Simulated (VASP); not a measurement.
# LaBi with LDA: from relaxation to properties, part 2 of 5

Aim: relax LaBi with LDA, compute its properties on that cell and hold them against experiment. The start is a cell from a database of measured crystal structures.

VASP 6.6.1, plane waves and PAW; the level of theory is named at each step.

Still holding for the runs below: The k-mesh is coarse for a metal.

So far. Step 2 (Relaxing cell and atoms (LDA)): It ends with forces that vanish by symmetry and a pressure of -0.02 GPa. The volume lies -2.7 % from that of the database's start, which holds the thermal and zero-point expansion of its experiment. Step 3 (Second relaxation): It ends with forces that vanish by symmetry and a pressure of -0.03 GPa. The volume moved by under 0.01 %: the run met its threshold at the first step.

The database entry behind the starting cell differs from later determinations by our own check (about 0.2 % short), so it need not match the best structure at ambient conditions.

### Step 4. Density, ELF and potential (LDA)

Level of this step: LDA; plane waves and PAW (La, Bi_d) (VASP).

The relaxed cell gets a fresh self-consistent run, on a basis set for its own volume, to fix the density and to check the remaining stress.

INCAR

```
SYSTEM = LaBi
PREC = Accurate
ENCUT = 400
EDIFF = 1E-06
NELM = 100
ISMEAR = 1
SIGMA = 0.2
LREAL = .FALSE.
ALGO = Normal
GGA = CA
NBANDS = 19
LASPH = .TRUE.
LORBIT = 11
LWAVE = .FALSE.
LCHARG = .TRUE.
ISIF = 2
LELF = .TRUE.
LVHAR = .TRUE.
```

POSCAR

```
LaBi
1.0
    0.0000000000      3.2526965956      3.2526965956
    3.2526965956      0.0000000000      3.2526965956
    3.2526965956      3.2526965956      0.0000000000
La Bi
1 1
Direct
    0.0000000000      0.0000000000      0.0000000000
    0.5000000000      0.5000000000      0.5000000000
```

KPOINTS

```
Automatic mesh
0
Gamma
5 5 5
0 0 0
```

The projector-augmented-wave data sets are La and Bi_d (LDA family, release 64).

The run is started by

```bash
> mpirun -np 2 vasp_std
```

The program printed:

```text
[banner, memory and clock lines left out]
running    2 mpi-ranks, on    1 nodes
 distrk:  each k-point on    2 cores,    1 groups
 distr:  one band on    1 cores,    2 groups

 POSCAR found type information on POSCAR LaBi
 POSCAR found :  2 types and       2 ions
 LDA part: xc-table for (Slater(with rela. corr.)+CA(PZ))
 , standard interpolation
|                                                                             |
|           W    W    AA    RRRRR   N    N  II  N    N   GGGG   !!!           |
|           W    W   A  A   R    R  NN   N  II  NN   N  G    G  !!!           |
|           W    W  A    A  R    R  N N  N  II  N N  N  G       !!!           |
|           W WW W  AAAAAA  RRRRR   N  N N  II  N  N N  G  GGG   !            |
|           WW  WW  A    A  R   R   N   NN  II  N   NN  G    G                |
|           W    W  A    A  R    R  N    N  II  N    N   GGGG   !!!           |
|                                                                             |
|     The number of bands has been changed from the values supplied in        |
|     The orbitals not found in the WAVECAR file will be initialized with     |
|     random numbers, which is usually adequate. For correlated               |
|     calculations, however, you should redo the groundstate calculation.     |
|     I found NBANDS = 19. Now, NBANDS = 20.                                  |
|                                                                             |

 POSCAR, INCAR and KPOINTS ok, starting setup
 FFT: planning ... GRIDC
 FFT: planning ... GRID_SOFT
 FFT: planning ... GRID
 WAVECAR not read
 entering main loop
       N       E                     dE             d eps       ncg     rms          rms(c)
DAV:   1     0.254629734481E+03    0.25463E+03   -0.97401E+03   408   0.152E+03
DAV:   2     0.172172141167E+02   -0.23741E+03   -0.22927E+03   460   0.325E+02
DAV:   3    -0.105955606514E+02   -0.27813E+02   -0.27099E+02   496   0.151E+02
DAV:   4    -0.123448812274E+02   -0.17493E+01   -0.16908E+01   748   0.324E+01
DAV:   5    -0.123827999605E+02   -0.37919E-01   -0.37899E-01   592   0.374E+00    0.295E+00
DAV:   6    -0.123053975632E+02    0.77402E-01   -0.10380E-01   796   0.245E+00    0.170E+00
DAV:   7    -0.122761598406E+02    0.29238E-01   -0.62776E-02   636   0.224E+00    0.376E-01
DAV:   8    -0.122757926196E+02    0.36722E-03   -0.22356E-03   712   0.406E-01    0.751E-02
DAV:   9    -0.122757689740E+02    0.23646E-04   -0.28351E-04   656   0.140E-01    0.178E-02
DAV:  10    -0.122757731223E+02   -0.41483E-05   -0.19303E-05   700   0.412E-02    0.598E-03
DAV:  11    -0.122757739388E+02   -0.81647E-06   -0.10689E-06   536   0.699E-03
   1 F= -.12275774E+02 E0= -.12274842E+02  d E =-.279527E-02
```

It took 3.4 s on 2 MPI ranks of AMD EPYC 9R45, shared host; peak memory 0.22 GiB; 5.6 s of CPU time.

OUTCAR, selected parts (step 4):

```text
The static configuration has the point symmetry O_h .

 Found     10 irreducible k-points:

   k-points           NKPTS =     10   k-points in BZ     NKDIM =     10   number of bands    NBANDS=     20

   NELECT =      26.0000    total number of electrons

 E-fermi :   6.8510

 k-point     1 :       0.0000    0.0000    0.0000
  band No.  band energies     occupation
    ...
      6     -14.6169      2.00000
      7      -9.1737      2.00000
      8      -9.1737      2.00000
      9      -9.1737      2.00000
     10      -3.5665      2.00000
     11       7.2364     -0.02010
     12       7.2364     -0.02010
     13       7.2364     -0.02010
     14       8.2088     -0.00000
     15       8.2088     -0.00000
    ...

 k-point     2 :       0.2000    0.0000    0.0000
  band No.  band energies     occupation
    ...
      9      -9.1586      2.00000
     10      -3.1913      2.00000
     11       5.4988      2.00000
     12       6.2839      2.00045
     13       6.2839      2.00045
     14       8.2215     -0.00000
     15       8.5410     -0.00000
     16       8.5410     -0.00000
     17       8.9674     -0.00000
     18       9.0231     -0.00000
    ...

  Total       -0.0158529     -0.0158529     -0.0158529      0.0000000      0.0000000     -0.0000000
  in kB       -0.3690270     -0.3690270     -0.3690270      0.0000000      0.0000000     -0.0000000
  external PRESSURE =      -0.3690270 kB  Pullay stress =       0.0000000 kB

 POSITION                                       TOTAL-FORCE (eV/Angst)
 -----------------------------------------------------------------------------------
      0.00000      0.00000      0.00000        -0.000000     -0.000000      0.000000
      3.25270      3.25270      3.25270         0.000000      0.000000     -0.000000
 -----------------------------------------------------------------------------------
    total drift:                                0.000000      0.000000      0.000000

  FREE ENERGIE OF THE ION-ELECTRON SYSTEM (eV)
  ---------------------------------------------------
  free  energy   TOTEN  =       -12.2757739388 eV

  energy  without entropy=      -12.2729786651  energy(sigma->0) =      -12.27484218

[... 8 parts as in an earlier step ...]

[... 5 further parts left out ...]
```

Numbers from this step:

```yaml
scf_cycles: 11
bands: 20
pressure: -0.03690 GPa
```

Valence electrons inside each PAW sphere by angular momentum. Sphere charges, by row:

```tsv
atom	s (e)	p (e)	d (e)	f (e)	tot (e)
La1	2.03	5.636	0.72	0.137	8.523
Bi2	1.442	1.753	9.879	0	13.07
```

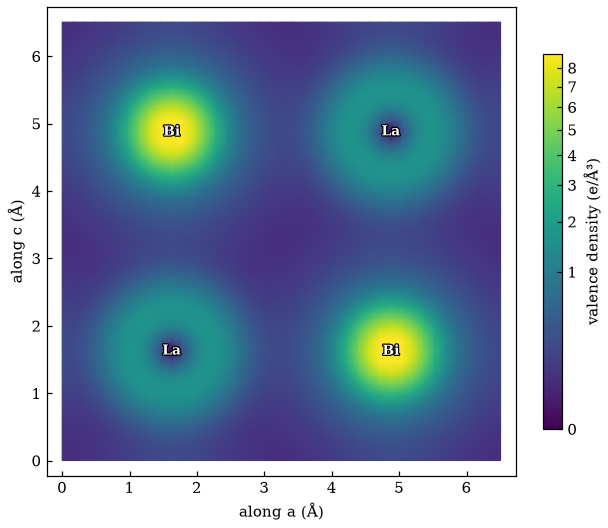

Valence density in the ac plane of the conventional cell at fractional y = 0.000, with atoms of La and Bi within 0.2 Å of it. It is the smooth field of the valence electrons, not physical close to the nuclei. The map starts off the cell's origin, so that atoms lie inside it. The colour scale is stretched toward low values.

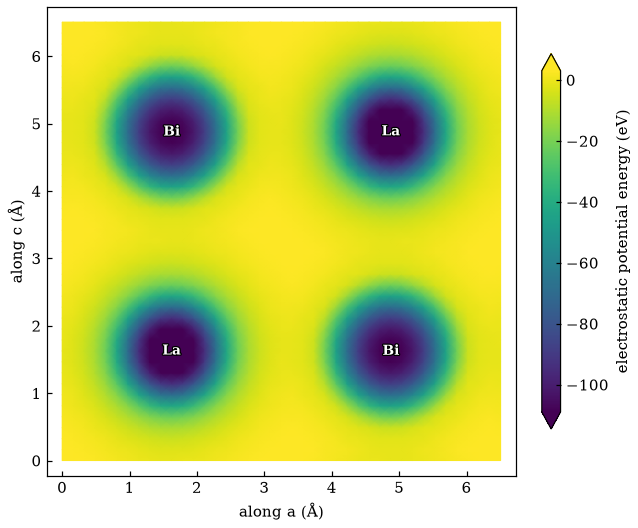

Electrostatic potential energy in the ac plane of the conventional cell at fractional y = 0.000, with atoms of La and Bi within 0.2 Å of it. With pseudopotentials it is smooth inside the atoms' cores, unlike the true potential. The map starts off the cell's origin, so that atoms lie inside it.

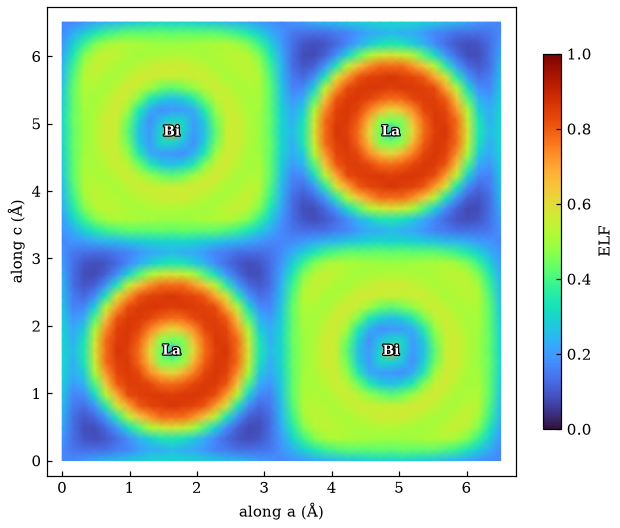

ELF in the ac plane of the conventional cell at fractional y = 0.000, with atoms of La and Bi within 0.2 Å of it. It is the smooth field of the valence electrons, not physical close to the nuclei. The map starts off the cell's origin, so that atoms lie inside it.

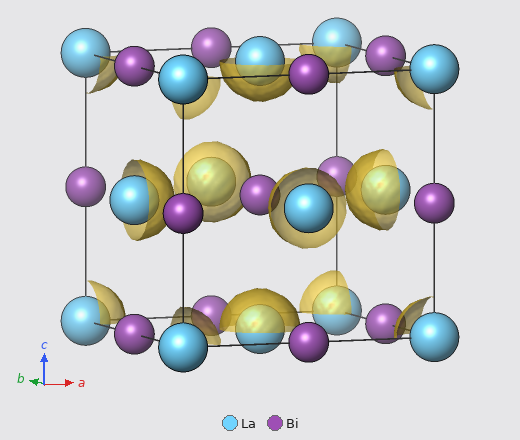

Surface of ELF = 0.78.

In this run the pressure is -0.04 GPa, small enough to go on.

### Step 5. Bands along the symmetry lines (LDA)

Levels along the symmetry lines show where the bands peak and cross; KPOINTS_OPT computes them in the converged potential.

INCAR

```
SYSTEM = LaBi
PREC = Accurate
ENCUT = 400
EDIFF = 1E-06
NELM = 100
ISMEAR = 1
SIGMA = 0.2
LREAL = .FALSE.
ALGO = Normal
GGA = CA
NBANDS = 25
LASPH = .TRUE.
LORBIT = 11
LWAVE = .FALSE.
LCHARG = .FALSE.
KPAR = 2
```

POSCAR is that of step 4.

KPOINTS is that of step 4.

KPOINTS_OPT

```
Line mode
16
Line-mode
Reciprocal
  0.00000000   0.00000000   0.00000000 GAMMA
  0.50000000   0.00000000   0.50000000 X

  0.50000000   0.00000000   0.50000000 X
  0.50000000   0.25000000   0.75000000 W

  0.50000000   0.25000000   0.75000000 W
  0.37500000   0.37500000   0.75000000 K

  0.37500000   0.37500000   0.75000000 K
  0.00000000   0.00000000   0.00000000 GAMMA

  0.00000000   0.00000000   0.00000000 GAMMA
  0.50000000   0.50000000   0.50000000 L

  0.50000000   0.50000000   0.50000000 L
  0.62500000   0.25000000   0.62500000 U

  0.62500000   0.25000000   0.62500000 U
  0.50000000   0.25000000   0.75000000 W

  0.50000000   0.25000000   0.75000000 W
  0.50000000   0.50000000   0.50000000 L

  0.50000000   0.50000000   0.50000000 L
  0.37500000   0.37500000   0.75000000 K

  0.62500000   0.25000000   0.62500000 U
  0.50000000   0.00000000   0.50000000 X
```

The run is started by

```bash
> mpirun -np 2 vasp_std
```

The program printed:

```text
[... set-up lines as in an earlier step ...]
 entering main loop
       N       E                     dE             d eps       ncg     rms          rms(c)
DAV:   1     0.235322595080E+03    0.23532E+03   -0.97381E+03   540   0.122E+03
DAV:   2     0.157446014304E+02   -0.21958E+03   -0.20008E+03   532   0.269E+02
DAV:   3    -0.105436768739E+02   -0.26288E+02   -0.25696E+02   600   0.115E+02
DAV:   4    -0.123518299353E+02   -0.18082E+01   -0.17988E+01   902   0.275E+01
DAV:   5    -0.123842581155E+02   -0.32428E-01   -0.32412E-01   677   0.316E+00    0.295E+00
DAV:   6    -0.123048799735E+02    0.79378E-01   -0.78794E-02   838   0.192E+00    0.172E+00
DAV:   7    -0.122760619910E+02    0.28818E-01   -0.58959E-02   679   0.181E+00    0.374E-01
DAV:   8    -0.122757699416E+02    0.29205E-03   -0.42492E-03   814   0.389E-01    0.624E-02
DAV:   9    -0.122757695951E+02    0.34651E-06   -0.23143E-04   759   0.107E-01    0.238E-02
DAV:  10    -0.122757737987E+02   -0.42036E-05   -0.26596E-05   814   0.376E-02    0.104E-02
DAV:  11    -0.122757738669E+02   -0.68245E-07   -0.17379E-06   564   0.693E-03
   1 F= -.12275774E+02 E0= -.12274842E+02  d E =-.279529E-02
 Start KPOINTS_OPT (optional k-point list driver)
k-point batch [1-10\160]
       N       E                     dE             ncg
DAV:   1     0.307859933228E+03   -0.16301E+04      564
DAV:   2    -0.191198087508E+04   -0.22198E+04      501
DAV:   3    -0.218165674712E+04   -0.26968E+03      627
DAV:   4    -0.220052987434E+04   -0.18873E+02      876
DAV:   5    -0.220107941006E+04   -0.54954E+00      698
DAV:   6    -0.220112359350E+04   -0.44183E-01      855
DAV:   7    -0.220112436623E+04   -0.77273E-03      723
DAV:   8    -0.220112442556E+04   -0.59333E-04      855
DAV:   9    -0.220112442687E+04   -0.13073E-05      579
DAV:  10    -0.220112442697E+04   -0.10218E-06      371
[...]
k-point batch [151-160\160]
       N       E                     dE             ncg
DAV:   1     0.274136152553E+03   -0.70939E+04      508
DAV:   2    -0.192659554766E+04   -0.22007E+04      564
DAV:   3    -0.221161556754E+04   -0.28502E+03      563
DAV:   4    -0.222772898159E+04   -0.16113E+02      867
DAV:   5    -0.222819609867E+04   -0.46712E+00      790
DAV:   6    -0.222822098186E+04   -0.24883E-01      813
DAV:   7    -0.222822165537E+04   -0.67351E-03      768
DAV:   8    -0.222822168807E+04   -0.32703E-04      766
DAV:   9    -0.222822168985E+04   -0.17730E-05      648
DAV:  10    -0.222822168998E+04   -0.13222E-06      456
```

Wall time 29 s (2 MPI ranks); peak memory 0.33 GiB; 53 s of CPU time.

Parts of OUTCAR (step 5):

```text
   k-points           NKPTS =     10   k-points in BZ     NKDIM =     10   number of bands    NBANDS=     25

   NELECT =      26.0000    total number of electrons

 E-fermi :   6.8510

 k-point     1 :       0.0000    0.0000    0.0000
  band No.  band energies     occupation
    ...
      6     -14.6171      2.00000
      7      -9.1737      2.00000
      8      -9.1737      2.00000
      9      -9.1737      2.00000
     10      -3.5666      2.00000
     11       7.2364     -0.02009
     12       7.2364     -0.02009
     13       7.2364     -0.02009
     14       8.2088     -0.00000
     15       8.2088     -0.00000
    ...

  Total       -0.0180334     -0.0180334     -0.0180334     -0.0000000     -0.0000000     -0.0000000
  in kB       -0.4197847     -0.4197847     -0.4197847     -0.0000000     -0.0000000     -0.0000000
  external PRESSURE =      -0.4197847 kB  Pullay stress =       0.0000000 kB

 POSITION                                       TOTAL-FORCE (eV/Angst)
 -----------------------------------------------------------------------------------
      0.00000      0.00000      0.00000         0.000000      0.000000      0.000000
      3.25270      3.25270      3.25270        -0.000000     -0.000000     -0.000000
 -----------------------------------------------------------------------------------
    total drift:                                0.000000      0.000000      0.000000

  FREE ENERGIE OF THE ION-ELECTRON SYSTEM (eV)
  ---------------------------------------------------
  free  energy   TOTEN  =       -12.2757738669 eV

  energy  without entropy=      -12.2729785788  energy(sigma->0) =      -12.27484210

[... 8 parts as in an earlier step ...]

[... 8 further parts left out ...]
```

Spin-orbit coupling is off here; with elements this heavy it splits and shifts levels by tenths of an eV or more.

Numbers from this step:

```
bands    : 25
pressure : -0.04198 GPa
```

Electronic bands along the path, in eV, zero at the Fermi level; # counts the bands kept:

```tsv
point	#1	#2	#3	#4	#5	#6	#7
Γ	0.39	0.39	0.39	1.36	1.36	1.36	1.86
X	-1.42	-0.16	-0.11	-0.11	2.03	2.07	2.11
W	-1.68	-1.30	-1.30	1.71	1.71	2.08	2.08
K	-1.78	-1.40	-0.87	1.09	2.00	2.02	2.10
Γ	0.39	0.39	0.39	1.36	1.36	1.36	1.86
L	-3.23	-1.55	-1.55	1.80	2.00	2.00	2.18
U	-1.78	-1.40	-0.87	1.09	2.00	2.02	2.10
W	-1.68	-1.30	-1.30	1.71	1.71	2.08	2.08
L	-3.23	-1.55	-1.55	1.80	2.00	2.00	2.18
K	-1.78	-1.40	-0.87	1.09	2.00	2.02	2.10
jump to U	-1.78	-1.40	-0.87	1.09	2.00	2.02	2.10
X	-1.42	-0.16	-0.11	-0.11	2.03	2.07	2.11
```

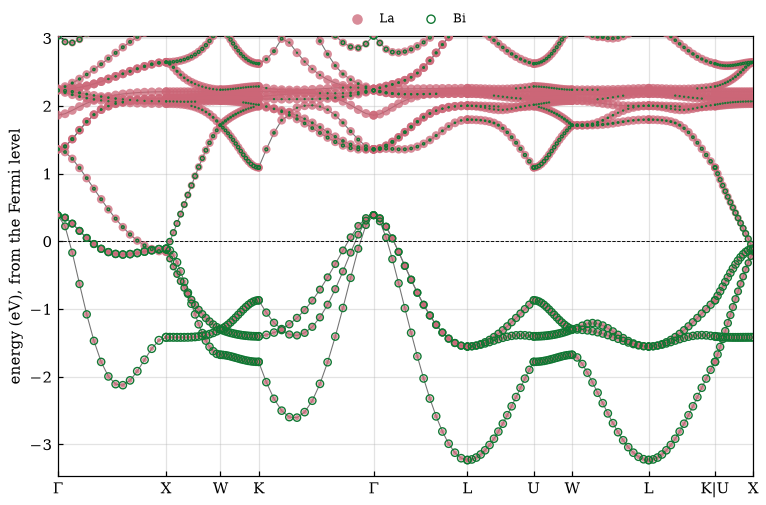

Electronic bands along the path; dots are coloured as in the legend, and their area grows with the weight.

There is no gap at this level.

### Step 6. Density of states (LDA)

Here the states are counted by energy and projected on the atoms. The mesh is finer than in the run before.

INCAR, as its differences from that of step 5:

```diff
@@ -5,3 +5,3 @@
 NELM = 100
-ISMEAR = 1
+ISMEAR = -5
 SIGMA = 0.2
@@ -16 +16,2 @@
 KPAR = 2
+NEDOS = 2001
```

POSCAR is that of step 5.

KPOINTS

```
Automatic mesh
0
Gamma
8 8 8
0 0 0
```

The run is started by

```bash
> mpirun -np 2 vasp_std
```

The program printed:

```text
[... set-up lines as in an earlier step ...]
 entering main loop
       N       E                     dE             d eps       ncg     rms          rms(c)
DAV:   1     0.235341059097E+03    0.23534E+03   -0.95489E+03  1562   0.121E+03
DAV:   2     0.168841461603E+02   -0.21846E+03   -0.19993E+03  1492   0.272E+02
DAV:   3    -0.106086271817E+02   -0.27493E+02   -0.26658E+02  1802   0.117E+02
DAV:   4    -0.123524368704E+02   -0.17438E+01   -0.17346E+01  2542   0.280E+01
DAV:   5    -0.124005376379E+02   -0.48101E-01   -0.47999E-01  2023   0.345E+00    0.294E+00
DAV:   6    -0.123209273654E+02    0.79610E-01   -0.75828E-02  2321   0.192E+00    0.172E+00
DAV:   7    -0.122924441506E+02    0.28483E-01   -0.68424E-02  1945   0.179E+00    0.363E-01
DAV:   8    -0.122919727697E+02    0.47138E-03   -0.48950E-03  2255   0.401E-01    0.652E-02
DAV:   9    -0.122920019210E+02   -0.29151E-04   -0.30388E-04  2234   0.109E-01    0.241E-02
DAV:  10    -0.122920071931E+02   -0.52721E-05   -0.35921E-05  2518   0.408E-02    0.937E-03
DAV:  11    -0.122920119997E+02   -0.48066E-05   -0.17855E-06  1632   0.650E-03    0.317E-03
DAV:  12    -0.122920115063E+02    0.49344E-06   -0.18801E-07   950   0.467E-03
   1 F= -.12292012E+02 E0= -.12292012E+02  d E =0.000000E+00
 -----------------------------------------------------------------------------
|                                                                             |
|           W    W    AA    RRRRR   N    N  II  N    N   GGGG   !!!           |
|           W    W   A  A   R    R  NN   N  II  NN   N  G    G  !!!           |
|           W    W  A    A  R    R  N N  N  II  N N  N  G       !!!           |
|           W WW W  AAAAAA  RRRRR   N  N N  II  N  N N  G  GGG   !            |
|           WW  WW  A    A  R   R   N   NN  II  N   NN  G    G                |
|           W    W  A    A  R    R  N    N  II  N    N   GGGG   !!!           |
|                                                                             |
|     Tetrahedron method does not include variations of the Fermi             |
|     occupations, so forces and stress will be inaccurate. We suggest        |
|     using a different smearing scheme ISMEAR = 1 or 2 for metals in         |
|     relaxations.                                                            |
|                                                                             |
 -----------------------------------------------------------------------------
```

Elapsed: 8 s, on 2 MPI ranks; peak memory 0.3 GiB.

OUTCAR, selected parts (step 6):

```text
   k-points           NKPTS =     29   k-points in BZ     NKDIM =     29   number of bands    NBANDS=     25

   NELECT =      26.0000    total number of electrons

 E-fermi :   6.9878

 k-point     1 :       0.0000    0.0000    0.0000
  band No.  band energies     occupation
    ...
      7      -9.1748      2.00000
      8      -9.1748      2.00000
      9      -9.1748      2.00000
     10      -3.5600      2.00000
     11       7.2406      1.79999
     12       7.2406      0.41364
     13       7.2406      0.41364
     14       8.2079      0.00000
     15       8.2079      0.00000
     16       8.2079      0.00000
    ...

  Total       -0.0131033     -0.0131033     -0.0131033      0.0000000      0.0000000      0.0000000
  in kB       -0.3050224     -0.3050224     -0.3050224      0.0000000      0.0000000      0.0000000
  external PRESSURE =      -0.3050224 kB  Pullay stress =       0.0000000 kB

  FREE ENERGIE OF THE ION-ELECTRON SYSTEM (eV)
  ---------------------------------------------------
  free  energy   TOTEN  =       -12.2920115063 eV

  energy  without entropy=      -12.2920115063  energy(sigma->0) =      -12.29201151

[... 7 parts as in an earlier step ...]

[... 10 further parts left out ...]
```

With tetrahedra the forces and stress of a metal are not exact derivatives of the energy.

This step gave:

* SCF cycles: 12
* irreducible k-points: 29
* free energy (TOTEN): -12.29 eV
* Fermi energy: 6.988 eV
* pressure: -0.03050 GPa
* DOS at the Fermi level: 0.1576 states/eV/cell

The density of states has structure finer than the step of the table below, so its rows give means over 1 eV, whole bins alone (the curve runs from -12.0 to 2.01 eV). Peaks (eV: height): total -1.5: 7.54; Bi p -2.6: 0.521, -1.5: 2.22; La d -1.5: 1.04, 1.6: 0.547, 1.8: 0.629; Bi s -9.8: 3.33.

States under -12.0 eV and over 2.0 eV are left out. The density of states by energy, zero at the Fermi level; means over each step; values in states/eV/cell:

```tsv
energy (eV)	total	La f	Bi p	La d	Bi s
-11	0.00192	0	0	0	0.00124
-10	1.95	0.00349	9.4e-4	0.0216	1.36
-9	0.0480	1.6e-4	1.6e-5	1.8e-4	0.0338
-8	0	0	0	0	0
-7	0	0	0	0	0
-6	0	0	0	0	0
-5	0	0	0	0	0
-4	0	0	0	0	0
-3	0.764	0.00417	0.195	0.0517	0.00425
-2	1.74	0.0154	0.493	0.171	0.00837
-1	3.24	0.0933	0.974	0.444	0.00434
0	0.382	0.0420	0.0930	0.0554	3.5e-4
1	1.57	0.565	0.0686	0.294	0.00326
```

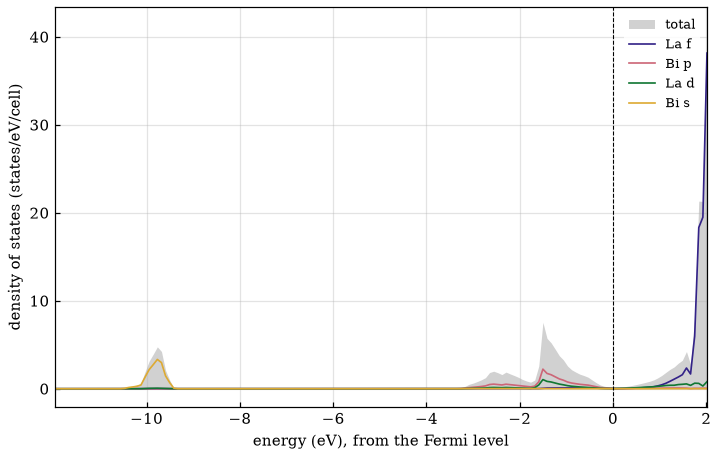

Density of states, plotted against energy.

The finer mesh and the other smearing move the Fermi level by +0.14 eV from the 5×5×5 run, one measure of the sampling error in the zero of the bands above. Of the states within 0.3 eV of the Fermi level, the largest shares in the PAW spheres are Bi p 24 %, La d 15 % and La f 12 %. The rest lies in smaller channels or between the spheres.

[end of part 2 of 5]

[Lines on the potential files, build, host, timing and source positions are cut from VASP's logs without a mark.]

[Logs are printed without paths, hosts, clocks, repeated set-up lines and the standing remarks that a program may print on its own settings, such as how far it seeks lower states.]

[Hosts, paths, dates, database ids (printed as entryN), source tags and the programs' standing remarks are cut or masked in the printed files.]

[A measured line is paired with the nearest computed mode of its activity, which favours agreement.]

[In band tables of VASP the shares of atoms and orbitals are scaled to a sum of 1 inside the atoms' spheres.]
